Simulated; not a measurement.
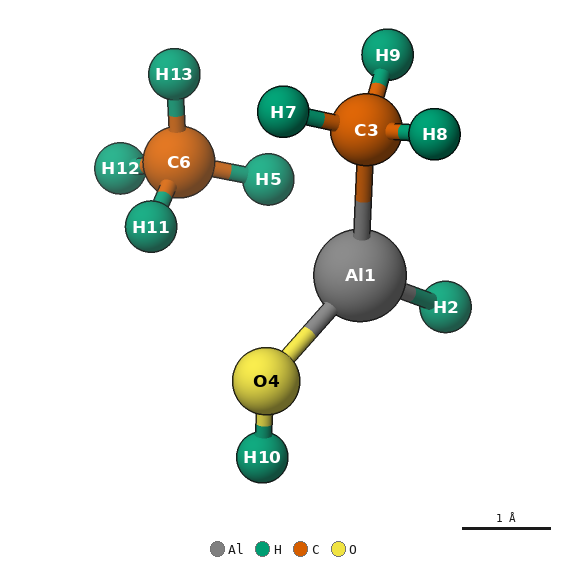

Atoms carry their numbers in the input. The geometry was computed by an optimisation with PBE0-D4/def2-TZVP.

Estimate the angles H2–Al1–C3, H2–Al1–O4, C3–Al1–O4, Al1–C3–H7, Al1–C3–H8, Al1–C3–H9, Al1–O4–H10.

| angle | degrees |
| --- | --- |
| H2–Al1–C3 | 124.2 |
| H2–Al1–O4 | 118.2 |
| C3–Al1–O4 | 117.2 |
| Al1–C3–H7 | 111.6 |
| Al1–C3–H8 | 110.6 |
| Al1–C3–H9 | 112.0 |
| Al1–O4–H10 | 122.2 |

Timing: the PBE0-D4/def2-TZVP run behind this (13 atoms in its input) took 40 s on 4 threads of Arm Neoverse V1. The host was shared, so the time is rough. The program was a development build.
